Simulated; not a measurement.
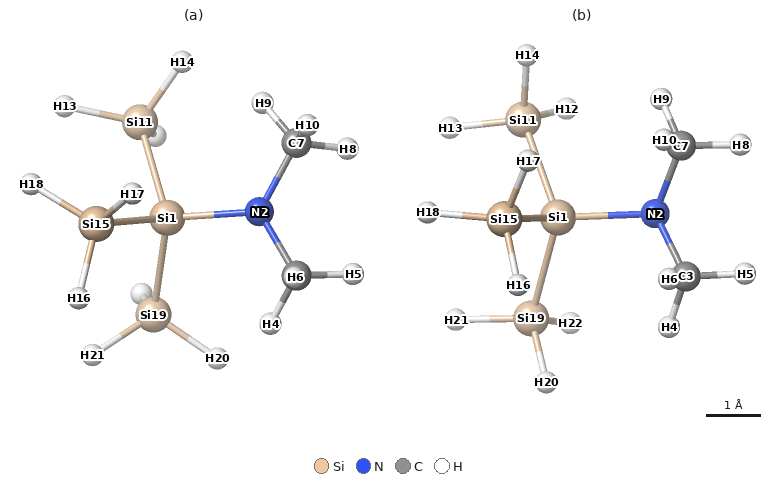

The structure of C2H15NSi4 before (left) and after (right) a relaxation, at one scale.

The picture is a ball-and-stick view, seen at a tilt.

The run prepares the start of a later molecular dynamics calculation, from a guessed geometry.

Computed with RKS BLYP-D4/STO-3G. (no spin polarisation; force threshold 0.02 eV/Å; at most 40 steps)

### Summarise the run.

The energy falls by 65.6 kJ/mol in 27 accepted moves (33 points after the start). Largest force component: 2.9 eV/Å at the start, 0.0068 eV/Å at the end. The line search rejected the trial steps at points 8, 14, 19, 20, 27, 28 of the run, counted from 0. The forces were under the threshold at step 21 (counted from 0), but the run went on from there. H20 moves most after the best rigid fit: 1.37 Å. Largest moves by element: H 1.37 Å, N 0.59 Å, Si 0.42 Å, C 0.27 Å. Some distances before and after: Si1–Si15 2.218 → 2.288 Å, N2–C3 1.470 → 1.526 Å, Si1–Si11 2.220 → 2.275 Å, C3–H6 1.110 → 1.122 Å. Bond angles that change, for instance: C3–N2–C7 120.0° → 107.6°, Si1–N2–C3 120.0° → 112.0°, N2–C3–H6 109.5° → 114.4°. Among other motions, groups turn about Si1–Si19 by about 55°, Si1–Si11 by about 45°, Si1–Si15 by about 30°.

Limits of the set-up: STO-3G is a minimal basis, so the numbers are rough.

The BLYP-D4/STO-3G relaxation behind this (22 atoms in its input) needed 4.6 min of wall time on one thread of Arm Neoverse V1, with a peak memory of 0.15 GiB. Command: `dft run input.yaml --threads 1 --pin off --max-ram 2048MiB --backend cpu --events-out ev --progress --plain --runs-dir out`. The host was shared with other jobs. The program was a development build.
